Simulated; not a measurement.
# How the atoms of PbO₂ vibrate

A single layer of PbO₂ with a hexagonal cell, 2.1 Å from its lowest to its highest nuclei. Drawn is one of the zone-centre modes. The arrows give direction and relative size of each atom's displacement. Modes computed with PBE by linear response.

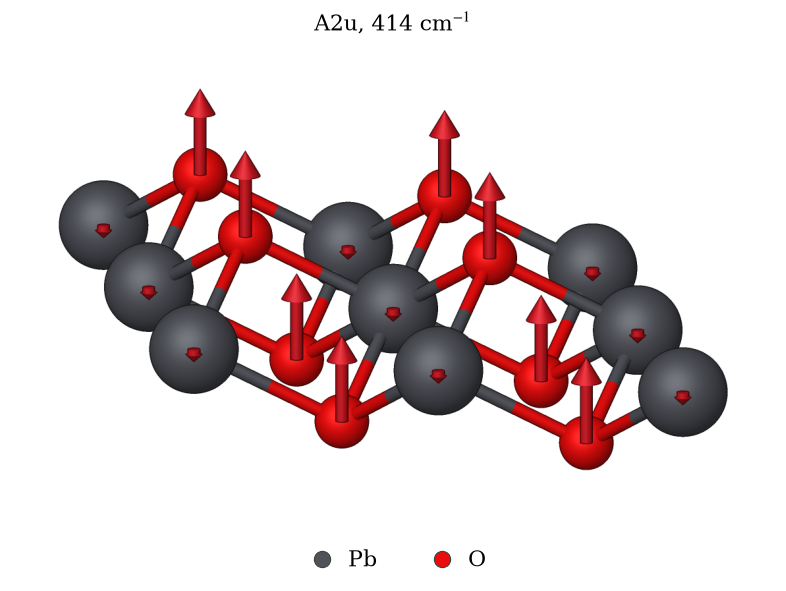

The A2u mode at 414 cm⁻¹: O has 87 % of the kinetic energy.

The run (DFPT phonons and Raman tensors, PBE, PbO2, 3 atoms, k-mesh 12×12×1, cutoff 420 eV) took 4 min on 4 threads of Intel Xeon Platinum 8375C at 2.90GHz (Ice Lake), shared host.
